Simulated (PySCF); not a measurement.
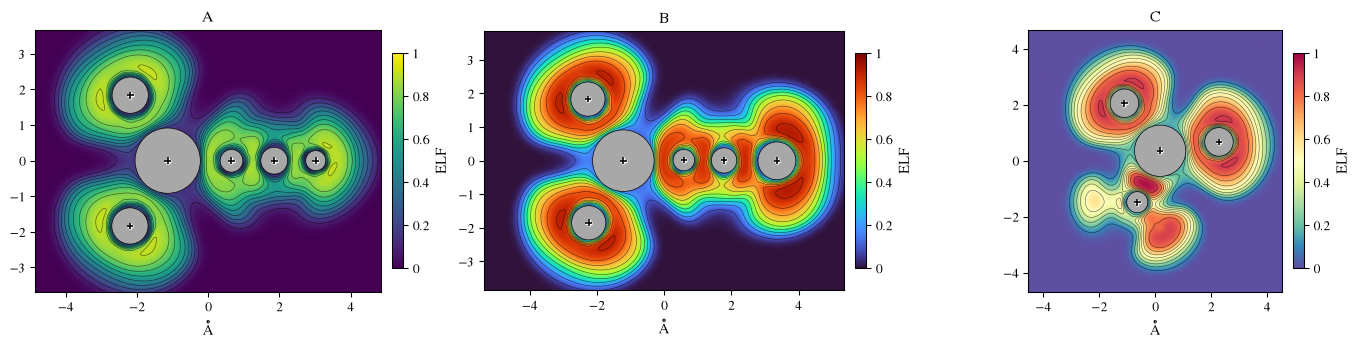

The electron localisation function of 3 systems, each on a plane through atoms (crosses mark nuclei in the plane; grey discs cover the cores).

All numbers below come from wB97X-D/def2-SVPD, SCF density, gas phase (PySCF 2.14.0).

System 1: CCl₂F₃Ga, the plane of atoms Cl3, Ga1 and C4. Geometry: PBE0-D3(BJ)/def2-SVP.

```yaml
atoms:
  - { symbol: Ga, position_ang: [0.5666, 0.8715, -0.0443] }
  - { symbol: Cl, position_ang: [2.6855, 0.9338, 0.1148] }
  - { symbol: Cl, position_ang: [-0.4764, 2.6982, -0.3452] }
  - { symbol: C, position_ang: [-0.4754, -0.8461, 0.0443] }
  - { symbol: F, position_ang: [0.1978, -1.8304, 0.6401] }
  - { symbol: F, position_ang: [-0.7876, -1.2569, -1.1917] }
  - { symbol: F, position_ang: [-1.6186, -0.6722, 0.7134] }
```

System 2: CCl₂GaNO (GaCl2(NCO)), the molecular plane. Geometry: PBE0-D3(BJ)/def2-SVP.

```xyz
6

Ga    0.5658    0.9764   -0.0571
Cl    2.6830    1.0093   -0.0023
Cl   -0.5235    2.7851   -0.2198
N    -0.3049   -0.5871    0.0248
C    -0.8934   -1.6317    0.0703
O    -1.4639   -2.6480    0.1148
```

System 3: CCl₂GaNS (GaCl2(NCS)), the molecular plane. Geometry: PBE0-D3(BJ)/def2-SVP.

```tsv
atom	x (Å)	y (Å)	z (Å)
Ga	0.6087	1.0398	-0.0596
Cl	2.7241	1.0315	0.0057
Cl	-0.4681	2.8511	-0.2458
N	-0.2928	-0.5172	0.0325
C	-0.8728	-1.5639	0.0726
S	-1.6359	-2.9373	0.1252
```

### Which map belongs to which system?

Panel A is system 2, CCl₂GaNO: the plane holds Ga, Cl, N, C and O. C–O (1.17 Å): the ELF peaks at about 0.85 between the atoms (a short, multiple covalent bond). Panel B is system 3, CCl₂GaNS: the plane holds Ga, Cl, N, C and S. C–N (1.20 Å): the ELF peaks at about 0.85 between the atoms (a multiple bond). Panel C is system 1, CCl₂F₃Ga: the plane holds Ga, Cl and C. C–Ga (2.01 Å): the ELF peaks at about 1 in the valence shell of C, 0.7 Å from its nucleus, and is about 0.70 at the midpoint.

Run times: 3 timed runs behind this (TDDFT wB97X-D/def2-SVPD; inputs of 6 to 7 atoms) needed 68 to 99 s of wall time each, on one thread of AMD EPYC. The hosts were shared with other jobs, which can slow a run.
